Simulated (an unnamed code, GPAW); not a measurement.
## Ta2N(OH)2 MXene monolayer in an electric field

Aim: the dipole that a field along the normal induces in Ta2N(OH)2 MXene monolayer.

Method: unnamed-code plane waves; layer without images along its normal, relaxation of atoms and in-plane cell; PAW set soft_1, in the first sound run; inputs show where later runs differ, in GPAW 26.7.0 and the unnamed code.

### 1. Starting point

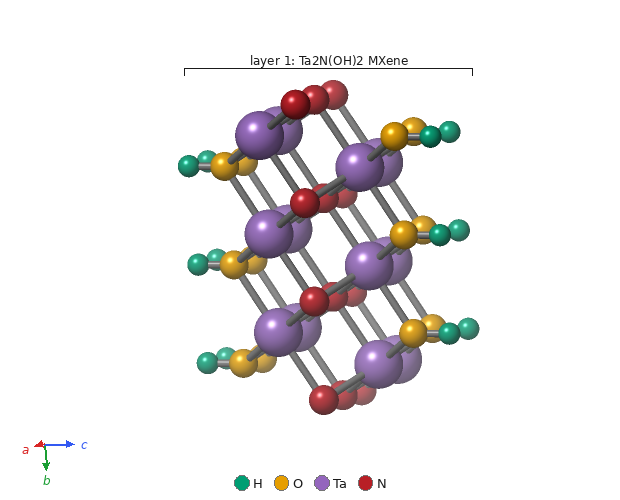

Start, viewed from the side, with the c axis across the page; hydrogen teal, oxygen orange, tantalum purple, nitrogen red. 2×3×1 cells are drawn. Some periodic images of atoms are drawn too.

The cell holds 7 atoms: 2 H, 2 O, 2 Ta and 1 N. Its edges and angles: a = 3.155 Å, b = 3.155 Å, c = 22.882 Å, α = 90.0°, β = 90.0°, γ = 120.0°. Vacuum lies along c.

### 2. Relaxing the atoms

The atoms are relaxed first, since the surface dipole, and with it the work function, follows the positions of the outer layers.

The input, input.yaml:

```yaml
crystal:
  lattice:
    - [3.15458, 0.0, 0.0]
    - [-1.57729, 2.7319464183, 0.0]
    - [0.0, 0.0, 22.881688773]
  atoms:
    - { symbol: H, position: [0.3333333333, 0.6666666667, 0.3496245439] }
    - { symbol: O, position: [0.3333333333, 0.6666666667, 0.3924535505] }
    - { symbol: Ta, position: [0.6666666667, 0.3333333333, 0.4456022134], spin: 1.0 }
    - { symbol: "N", position: [0.0, 0.0, 0.5] }
    - { symbol: Ta, position: [0.3333333333, 0.6666666667, 0.5543977866], spin: 1.0 }
    - { symbol: O, position: [0.6666666667, 0.3333333333, 0.6075464495] }
    - { symbol: H, position: [0.6666666667, 0.3333333333, 0.6503754561] }
  periodic: [true, true, false]
magnetization:
  spin_polarized: true
kpoints:
  mp_grid: { grid: [12, 12, 1] }
hamiltonian:
  xc: pbe
  pseudopotentials: { kind: paw, paw: { folder: soft_1 } }
scf:
  occupations: { method: fermi_dirac, width: 0.05 }
relax:
  f_tol: 0.01
  max_steps: 90
  cell: {}
```

Run with:

```console
$ dft run input.yaml --threads 4 --pin off --max-ram 8192MiB --backend cpu --events-out ev --progress --plain --runs-dir out
```

Numbers of over 12 decimals in the logs are rounded to 6 here.

Log:

```text
Warning: crystal.periodic: the lattice vector that does not repeat stood 0.000° off the slab's normal, 22.882 Å along it as the deck builds it. The run solves the slab on a vector along the normal, 37.563 Å long, with every atom where it was (on the deck's vector they left 16.00 Å outside them, and the widest stretch free of ions among them is 1.24 Å). A fractional position that the run reports is one of the run's ce [...]
crystal.periodic: the lattice vector that does not repeat stood 0.000° off the slab's normal, 22.882 Å along it as the deck builds it. The run solves the slab on a vector along the normal, 37.563 Å long, with every atom where it was (on the deck's vector they left 16.00 Å outside them, and the widest stretch free of ions among them is 1.24 Å). A fractional position that the run reports is one of the run's cell, which [...]
Engine: dft, x86_64-unknown-linux-gnu
Pseudopotentials: kind: paw
Pseudopotential: H, paw, valence charge 1, recommended cutoff 420 eV (normal), soft_1/H.paw
Pseudopotential: O, paw, valence charge 6, recommended cutoff 420 eV (normal), soft_1/O.paw
Pseudopotential: Ta, paw, valence charge 13, recommended cutoff 420 eV (normal), soft_1/Ta.paw
Pseudopotential: N, paw, valence charge 5, recommended cutoff 420 eV (normal), soft_1/N.paw
Functional definition: PBE
  parameter kappa = 0.804
  parameter beta = 0.066725
  exchange = pbe_x(kappa = kappa, mu = beta*pi^2/3)
  correlation = pbe_c(beta = beta)
Crystal: 7 atoms, lattice volume = 323.727 Å³
Basis set: ecut = 420 eV, 6269 PW (Γ), exchange–correlation on 48×48×512 points (8 copies of the dense FFT grid, shifted against one another)
Bands: 31, of which v1, the nominal top of the filled ones, is band 23 counted from 1 (22 counted from 0)
Symmetry: 12 space group operations
Space group: P-3m1 (ITA 164), of the structure as read, at distance tolerance 6.9e-5 Å
Magnetic group: BNS 164.85 (UNI 1315), of the structure as read, at distance tolerance 6.9e-5 Å
k-points: 19 of 144
Non-local potential: H, projectors of the file, l = 0: 2, l = 1: 1
Non-local potential: O, projectors of the file, l = 0: 2, l = 1: 2, l = 2: 1
Non-local potential: Ta, projectors of the file, l = 0: 3, l = 1: 2, l = 2: 2, l = 3: 1
Non-local potential: N, projectors of the file, l = 0: 2, l = 1: 2, l = 2: 1
PAW form: soft (Blöchl's): semilocal exchange-correlation on the pseudo side does not see the compensation charge
PAW one-centre angular grid: H, 110 points (default); XC on 64 Gauss nodes
PAW one-centre angular grid: O, 110 points (default); XC on 64 Gauss nodes
PAW one-centre angular grid: Ta, 590 points (default); XC on 64 Gauss nodes
PAW one-centre angular grid: N, 110 points (default); XC on 64 Gauss nodes
Initial density: superposition of atomic densities (neutral atoms: chi_scale 0, normalization atom)
Starting moments: Σ|m| = 2 μB on 2 of 7 sites
Initial wavefunctions: pseudopotential atomic-orbital guess
Functional: x = pbe(κ = 0.804, μ = 0.219515), c = pbe(β = 0.066725)
SCF iter   1: F=—  HF=-21423.247159 eV  |F-HF|=—  |Δ(HF+E_count)|=         —  Δρ=3.54e-2 (↑3.54e-2 ↓3.33e-2)  dr2=2.26e1  dr2_m=9.02e-2  M=1.051 μB ∫|m|=1.074 μB  β_m=0.30  ethr=3.10e-3  ⟨swp⟩=16.5  Hψ=9191  notcnv=0  defer=2
Mixer restart at iter 1: flushing history
preconditioner: auto → LDOS  [metal: Δε(μ)=0.034 eV  Ē_g=11.450 eV  σ=0.050 eV  W_gap=0.17  n_scr=22 (ndim 8)  ℏωp=10.3 eV  f_vac=0.751  D(μ)=2.78/eV (n_scr^D=14)]
spin=Collinear: LDOS preconditioning applied to the charge; magnetization (m = ρ↑ − ρ↓) channel mixes plain (no charge-response kernel on spin).
SCF iter   2: F=—  HF=-21420.180534 eV  |F-HF|=—  |Δ(HF+E_count)|=    3.07e0  Δρ=2.30e-2 (↑2.30e-2 ↓2.14e-2)  dr2=1.07e1  dr2_m=5.21e-2  M=0.965 μB ∫|m|=0.993 μB  β_m=0.52  ethr=3.10e-3  ⟨swp⟩=3.9  Hψ=2809  notcnv=0  defer=40
SCF iter   3: F=—  HF=-21418.369827 eV  |F-HF|=—  |Δ(HF+E_count)|=    1.81e0  Δρ=8.54e-3 (↑8.54e-3 ↓6.53e-3)  dr2=2.96e0  dr2_m=1.71e-2  M=0.582 μB ∫|m|=0.628 μB  β_m=0.58  ethr=3.10e-3  ⟨swp⟩=7.0  Hψ=3818  notcnv=0  defer=50
SCF iter   4: F=—  HF=-21418.197218 eV  |F-HF|=—  |Δ(HF+E_count)|=   1.73e-1  Δρ=4.13e-3 (↑4.13e-3 ↓2.69e-3)  dr2=6.44e-1  dr2_m=7.67e-3  M=0.555 μB ∫|m|=0.585 μB  β_m=0.76  ethr=3.10e-3  ⟨swp⟩=3.6  Hψ=2116  notcnv=0  defer=50
SCF iter   5: F=—  HF=-21418.206473 eV  |F-HF|=—  |Δ(HF+E_count)|=   9.26e-3  Δρ=1.38e-3 (↑1.38e-3 ↓9.14e-4)  dr2=5.36e-2  dr2_m=2.84e-3  M=0.409 μB ∫|m|=0.432 μB  β_m=0.88  ethr=1.43e-3  ⟨swp⟩=4.7  Hψ=2709  notcnv=0  defer=45
SCF iter   6: F=—  HF=-21418.226514 eV  |F-HF|=—  |Δ(HF+E_count)|=         —  Δρ=1.19e-3 (↑1.19e-3 ↓1.10e-3)  dr2=5.44e-3  dr2_m=3.72e-3  M=0.153 μB ∫|m|=0.170 μB  β_m=0.88  ethr=1.19e-4  ⟨swp⟩=4.3  Hψ=2525  notcnv=0  defer=44
SCF iter   7: F=—  HF=-21418.227796 eV  |F-HF|=—  |Δ(HF+E_count)|=   1.28e-3  Δρ=4.71e-4 (↑4.71e-4 ↓4.63e-4)  dr2=1.36e-3  dr2_m=6.17e-4  M=0.074 μB ∫|m|=0.083 μB  β_m=0.94  ethr=1.21e-5  ⟨swp⟩=3.1  Hψ=2492  notcnv=0  defer=44
SCF iter   8: F=—  HF=-21418.228606 eV  |F-HF|=—  |Δ(HF+E_count)|=   8.10e-4  Δρ=1.35e-4 (↑1.35e-4 ↓1.30e-4)  dr2=1.06e-4  dr2_m=4.08e-5  M=0.017 μB ∫|m|=0.020 μB  β_m=0.97  ethr=3.02e-6  ⟨swp⟩=3.2  Hψ=2604  notcnv=0  defer=44
SCF iter   9: F=—  HF=-21418.228664 eV  |F-HF|=—  |Δ(HF+E_count)|=   5.77e-5  Δρ=4.20e-5 (↑3.44e-5 ↓4.20e-5)  dr2=1.54e-5  dr2_m=2.28e-6  M=0.002 μB ∫|m|=0.004 μB  β_m=0.94  ethr=2.36e-7  ⟨swp⟩=3.4  Hψ=2598  notcnv=0  defer=44
SCF iter  10: F=—  HF=-21418.228642 eV  |F-HF|=—  |Δ(HF+E_count)|=   2.19e-5  Δρ=1.41e-5 (↑1.41e-5 ↓1.37e-5)  dr2=8.89e-6  dr2_m=2.91e-7  M=-0.001 μB ∫|m|=0.001 μB  β_m=0.89  ethr=3.43e-8  ⟨swp⟩=3.6  Hψ=2677  notcnv=0  defer=44
SCF iter  11: F=—  HF=-21418.228641 eV  |F-HF|=—  |Δ(HF+E_count)|=   6.20e-7  Δρ=7.75e-6 (↑7.75e-6 ↓7.10e-6)  dr2=4.27e-7  dr2_m=3.47e-8  M=0.000 μB ∫|m|=0.001 μB  β_m=0.78  ethr=1.98e-8  ⟨swp⟩=3.2  Hψ=2303  notcnv=0  defer=44
SCF iter  12: F=—  HF=-21418.228641 eV  |F-HF|=—  |Δ(HF+E_count)|=   1.01e-7  Δρ=2.60e-6 (↑2.27e-6 ↓2.60e-6)  dr2=2.70e-8  dr2_m=1.02e-8  M=0.000 μB ∫|m|=0.000 μB  β_m=0.82  ethr=9.48e-10  ⟨swp⟩=3.9  Hψ=2731  notcnv=0  defer=44
SCF iter  13: F=—  HF=-21418.228642 eV  |F-HF|=—  |Δ(HF+E_count)|=   1.18e-7  Δρ=9.97e-7 (↑9.97e-7 ↓7.31e-7)  dr2=3.49e-9  dr2_m=1.91e-9  M=0.000 μB ∫|m|=0.000 μB  β_m=0.91  ethr=6.00e-11  ⟨swp⟩=3.3  Hψ=2404  notcnv=0  defer=44
[...]
relax step  13: F+E_penalty+E_count = -21418.98002992 eV  Δ(F+E_penalty+E_count) = +2.013e-4 eV  max|allowed force component| = 1.767e-2 eV/Å  Δτ_max = 0.0020 Å  P = -0.139 N/m  Ω = 353.611 Å³  energy of the carried Pulay correction = -2.636e-3 eV  fix = [c, alpha, beta]  (8 SCF iters, dr2 threshold 8.27e-9 eV, rejected (line search))
relax step  14: F+E_penalty+E_count = -21418.98021562 eV  Δ(F+E_penalty+E_count) = +1.560e-5 eV  max|allowed force component| = 1.870e-3 eV/Å  Δτ_max = 0.0010 Å  P = +0.018 N/m  Ω = 353.335 Å³  energy of the carried Pulay correction = -2.488e-3 eV  fix = [c, alpha, beta]  reactions: c +0.000 N/m  (10 SCF iters, accepted)
iter 1 solved again at ethr=1.75e-7 eV; its pass at ethr=3.10e-3 eV (dr2=7.88e-5 eV) is discarded
SCF iter   1: F=—  HF=-21418.980732 eV  |F-HF|=—  |Δ(HF+E_count)|=         —  Δρ=3.23e-5 (↑3.23e-5 ↓3.23e-5)  dr2=6.04e-6  dr2_m=5.12e-14  M=0.000 μB ∫|m|=0.000 μB  β_m=0.65  ethr=1.75e-7  ⟨swp⟩=7.2  Hψ=14702  notcnv=0
preconditioner: auto → LDOS  [metal: Δε(μ)=0.097 eV  Ē_g=9.708 eV  σ=0.050 eV  W_gap=0.43  n_scr=20 (ndim 8)  ℏωp=9.9 eV  f_vac=0.762  D(μ)=2.51/eV (n_scr^D=12)]
spin=Collinear: LDOS preconditioning applied to the charge; magnetization (m = ρ↑ − ρ↓) channel mixes plain (no charge-response kernel on spin).
SCF iter   2: F=—  HF=-21418.982149 eV  |F-HF|=—  |Δ(HF+E_count)|=   1.42e-3  Δρ=1.11e-5 (↑1.11e-5 ↓1.11e-5)  dr2=2.89e-7  dr2_m=2.32e-14  M=0.000 μB ∫|m|=0.000 μB  β_m=0.48  ethr=1.34e-8  ⟨swp⟩=4.0  Hψ=2534  notcnv=0
SCF iter   3: F=—  HF=-21418.982459 eV  |F-HF|=—  |Δ(HF+E_count)|=   3.10e-4  Δρ=6.12e-6 (↑6.12e-6 ↓6.12e-6)  dr2=3.37e-7  dr2_m=1.37e-14  M=0.000 μB ∫|m|=0.000 μB  β_m=0.48  ethr=6.41e-10  ⟨swp⟩=4.5  Hψ=2472  notcnv=0
SCF iter   4: F=—  HF=-21418.982603 eV  |F-HF|=—  |Δ(HF+E_count)|=   1.43e-4  Δρ=3.18e-6 (↑3.18e-6 ↓3.18e-6)  dr2=1.31e-7  dr2_m=5.50e-15  M=0.000 μB ∫|m|=0.000 μB  β_m=0.68  ethr=6.41e-10  ⟨swp⟩=3.4  Hψ=1692  notcnv=0
SCF iter   5: F=—  HF=-21418.982664 eV  |F-HF|=—  |Δ(HF+E_count)|=   6.10e-5  Δρ=1.05e-6 (↑1.05e-6 ↓1.05e-6)  dr2=3.42e-8  dr2_m=6.16e-15  M=0.000 μB ∫|m|=0.000 μB  β_m=0.84  ethr=2.92e-10  ⟨swp⟩=3.5  Hψ=1923  notcnv=0
SCF iter   6: F=—  HF=-21418.982673 eV  |F-HF|=—  |Δ(HF+E_count)|=   9.45e-6  Δρ=3.92e-7 (↑3.92e-7 ↓3.92e-7)  dr2=8.92e-9  dr2_m=1.18e-14  M=0.000 μB ∫|m|=0.000 μB  β_m=0.75  ethr=7.60e-11  ⟨swp⟩=2.8  Hψ=1862  notcnv=0
SCF iter   7: F=—  HF=-21418.982674 eV  |F-HF|=—  |Δ(HF+E_count)|=   2.90e-7  Δρ=1.58e-7 (↑1.57e-7 ↓1.58e-7)  dr2=1.60e-9  dr2_m=8.42e-15  M=0.000 μB ∫|m|=0.000 μB  β_m=0.88  ethr=1.98e-11  ⟨swp⟩=2.9  Hψ=1920  notcnv=0
SCF iter   8: F=—  HF=-21418.982682 eV  |F-HF|=—  |Δ(HF+E_count)|=   8.10e-6  Δρ=7.54e-8 (↑7.48e-8 ↓7.54e-8)  dr2=4.06e-10  dr2_m=9.28e-15  M=0.000 μB ∫|m|=0.000 μB  β_m=0.88  ethr=3.57e-12  ⟨swp⟩=4.6  Hψ=2352  notcnv=0
SCF iter   9: F=—  HF=-21418.982682 eV  |F-HF|=—  |Δ(HF+E_count)|=   3.80e-9  Δρ=3.55e-8 (↑3.55e-8 ↓3.55e-8)  dr2=9.85e-11  dr2_m=3.22e-15  M=0.000 μB ∫|m|=0.000 μB  β_m=0.94  ethr=1.00e-12  ⟨swp⟩=2.4  Hψ=1602  notcnv=0
SCF iter  10: F=—  HF=-21418.982682 eV  |F-HF|=—  |Δ(HF+E_count)|=   1.06e-9  Δρ=2.92e-8 (↑2.86e-8 ↓2.92e-8)  dr2=3.29e-11  dr2_m=5.83e-15  M=0.000 μB ∫|m|=0.000 μB  β_m=0.93  ethr=1.00e-12  ⟨swp⟩=2.9  Hψ=1620  notcnv=0
SCF iter  11: F=-21418.982682 eV  HF=-21418.982682 eV  |F-HF|=9.46e-11  |Δ(HF+E_count)|=  7.31e-10  Δρ=1.18e-8 (↑1.18e-8 ↓1.09e-8)  dr2=3.39e-12  dr2_m=1.80e-15  M=0.000 μB ∫|m|=0.000 μB  ethr=1.00e-12  ⟨swp⟩=9.2  Hψ=6256  notcnv=0
the starting moments were not kept: the SCF closed with an absolute magnetisation of 6.0e-8 μB, where they sum to 2 μB in size (2 sites). That is at most 0.1 of that sum. Measured as dr2_m measures the in/out step, that magnetisation stands 2.4e-16 eV from none, at or under the dr2_threshold of 2.5e-11 eV: it is no larger than a step whose dr2_m would equal this threshold.
SCF 15 converged in 11 iterations: F = -21418.982682 eV  dr2 = 3.39e-12
relax step  15: F+E_penalty+E_count = -21418.98268164 eV  Δ(F+E_penalty+E_count) = -2.466e-3 eV  max|allowed force component| = 1.699e-3 eV/Å  Δτ_max = 0.0000 Å  P = +0.034 N/m  Ω = 353.335 Å³  fix = [c, alpha, beta]  reactions: c +0.000 N/m  stress off target by 3.38e-2 N/m on what of the cell is left free  SCF on the basis re-selected at this cell (its energy is not comparable with the rows above)  (11 SCF iters)
basis re-selected at this cell: Δ(F+E_penalty+E_count) = -2.466e-3 eV, ΔP = +0.015 N/m vs the last step (what re-selecting the basis moved, of the pressure what is left beyond the Pulay correction that the steps carried, after the strain that the cell walked since its last selection, with what the two solves' SCF thresholds leave and, on support functions, any second-order correction that the steps lacked; it is no m [...]
SCF converged after 11 iterations
Magnetization: 0.0000 μB (22.5000 up, 22.5000 down)
Absolute magnetization: 0.0000 μB (∫|ρ↑−ρ↓|, with the PAW one-centre terms)
Spin contamination: 0.0000 ħ² per cell (⟨S²⟩ above its minimum at these occupations)
Per-site moments (μB) at R_I (Å): [(2.926149435612652e-10, 0.404266), (-1.8150530927667742e-9, 0.404266), (1.84781842623125e-9, 0.889835), (8.237144471248741e-9, 0.889835), (1.847818494531887e-9, 0.889835), (-1.815053081451817e-9, 0.404266), (2.926148968197381e-10, 0.404266)]
Free energy (F): -21418.982682 eV
Harris-Foulkes:  -21418.982682 eV  (|F-HF|=9.46e-11)
Internal energy: -21418.961436 eV  (E = F + TS)
E sigma→0 (E₀):  -21418.972059 eV
Entropy (-TS):   -0.021246 eV (-3.035 meV/atom)
Fermi energy:    -2.516832 eV
--- Per-component energies (eV) ---
  E_band       = -1095.727561
  E_kinetic    = 1285.171284
  E_local      = -148407.834889  (includes V_loc(G=0)·N_el)
  E_nonlocal   = 119.586957
  E_hartree    = 73485.180315
  E_xc         = -862.364540
  E_vxc        = -747.710545  (∫ρ·V_xc dr)
  E_paw        = -17064.881820  (= ΣΔE_a)
  E_vpaw       = -315.301155  (= ΣTr[D̂ρ^β])
  E_aug_tail   = 0.000633  (compensation charges beyond the density's cutoff)
  E_ewald      = 70026.180623
  E_smearing   = -0.021246  (= −TS)
  E_closure    = -0.000000  (closes the sum)
  Σ components = -21418.982682   (vs F -21418.982682, Δ=0.00e0)
--- Forces (eV/Å), atoms counted from 1 ---
  atom   1  H      0.00000000    -0.00000000    -0.00139522
  atom   2  O      0.00000000    -0.00000000    -0.00169891
  atom   3  Ta    -0.00000000     0.00000000    -0.00117104
  atom   4  N      0.00000000     0.00000000     0.00000000
  atom   5  Ta     0.00000000    -0.00000000     0.00117104
  atom   6  O     -0.00000000     0.00000000     0.00169891
  atom   7  H      0.00000000     0.00000000     0.00139522
  max |Σ_I F_I| component: 1.91e-17 eV/Å
--- 2D stress c σ (N/m, compression-positive) ---
        0.033785       0.000000      -0.000000
        0.000000       0.033785       0.000000
       -0.000000       0.000000       0.000000
  P = ½ c Tr σ = 0.0338 N/m
--- Relaxed structure (13 steps of the walk, 11 accepted, 2 SCFs on fresh bases) ---
  F+E_penalty+E_count = -21418.98268164 eV   max|allowed force component| = 1.699e-3 eV/Å   (the final SCF, on the basis selected at the relaxed cell)
  cell:  # Å, volume = 353.3352 Å³
    - [3.295686, 0.0, 0]
    - [-1.647843, 2.854148, 0]
    - [0, 0, 37.563378]
  atoms:
    - { symbol: H, position: [0.333333, 0.666667, 0.217321] }
    - { symbol: O, position: [0.333333, 0.666667, 0.243411] }
    - { symbol: Ta, position: [0.666667, 0.333333, 0.277519] }
    - { symbol: N, position: [0, 0, 0.304574] }
    - { symbol: Ta, position: [0.333333, 0.666667, 0.331630] }
    - { symbol: O, position: [0.666667, 0.333333, 0.365738] }
    - { symbol: H, position: [0.666667, 0.333333, 0.391828] }
```

It took 65 s on 4 threads of AMD EPYC 9R14 (Zen 4), shared host; peak memory 1 GiB; 4 min of CPU time.

Step by step:

```csv
step,energy less that of the first step (eV),largest force component (eV/Å),volume (Å³)
1,0.0000,2.8872,323.73
2,-0.4604,0.9130,317.26
3,-0.1905,4.1171,335.31
4,-0.6544,0.2528,332.44
5,-0.7186,0.5784,346.00
6,-0.7299,0.2184,348.47
7,-0.7305,0.2800,348.90
8,-0.7323,0.0140,348.70
9,-0.7325,0.0098,348.45
10*,-0.7528,0.0098,348.45
11,-0.7524,0.0145,351.35
12,-0.7516,0.0115,353.27
13,-0.7514,0.0177,353.61
14,-0.7516,0.0019,353.34
15*,-0.7540,0.0017,353.34
```

Relaxation steps marked * repeat the geometry before them on a plane-wave basis chosen anew for their cell, so energy and pressure can jump there. Relaxation steps 3, 13 were tried and not accepted.

The run keeps the 12 symmetry operations that it works with, so distortions that break them were not tested.

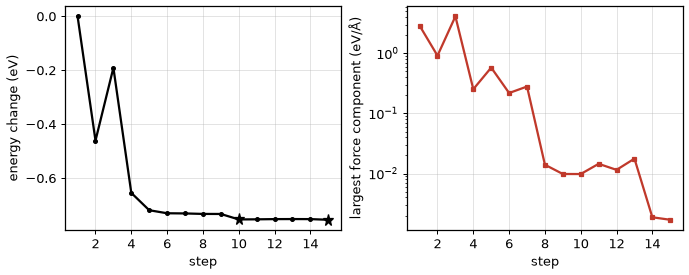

Energy and largest force along the relaxation. Stars mark steps on a basis chosen anew.

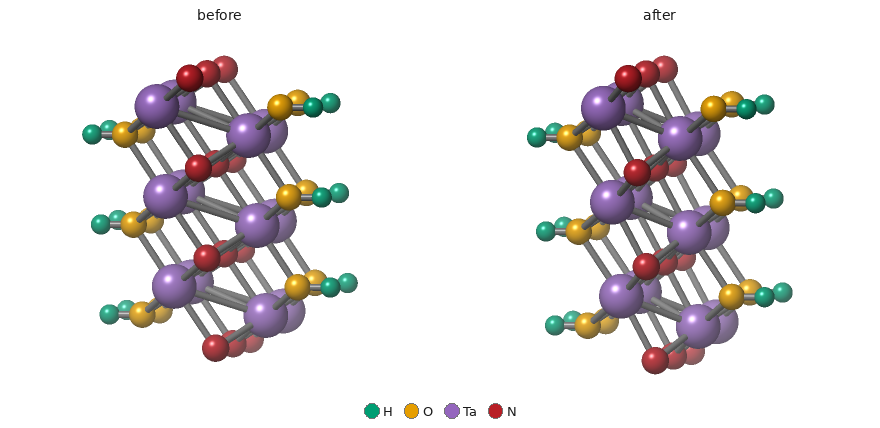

The structure before and after the relaxation, drawn at the same scale.

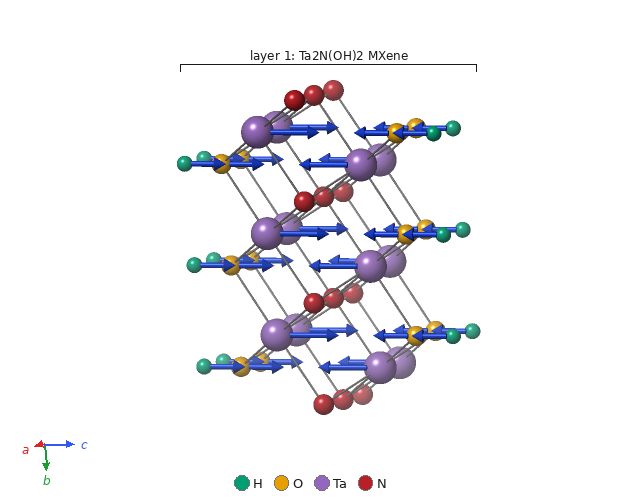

Displacements in the relaxation, exaggerated, measured against the changing cell; the longest in the cell stands for 0.23 Å. 2×3×1 cells are drawn. Some periodic images of atoms are drawn too.

```csv
cell as run,before,after,change
a (Å),3.155,3.296,+4.5 %
b (Å),3.155,3.296,+4.5 %
```

The atoms that moved most (Å, along periodic axes as changes of fractional coordinates times the final cell, across vacuum about the mean position):

```csv
atom,dx,dy,dz,length
Ta3,0.000,0.000,0.228,0.228
Ta5,0.000,0.000,-0.228,0.228
O2,0.000,0.000,0.163,0.163
O6,0.000,0.000,-0.163,0.163
H7,0.000,0.000,-0.163,0.163
H1,0.000,0.000,0.163,0.163
```

This step gave:

```yaml
free_energy: -21418.9827 eV
smearing_term_ts: 0.02125 eV
symmetry_operations: 12
```

The relaxation lowered the energy of the cell by 0.754 eV.

[end of part 1 of 3]

[Logs are printed without paths, hosts, clocks, repeated set-up lines and the standing remarks that a program may print on its own settings, such as how far it seeks lower states.]

[Hosts, paths, dates, database ids (printed as entryN), source tags and the programs' standing remarks are cut or masked in the printed files.]
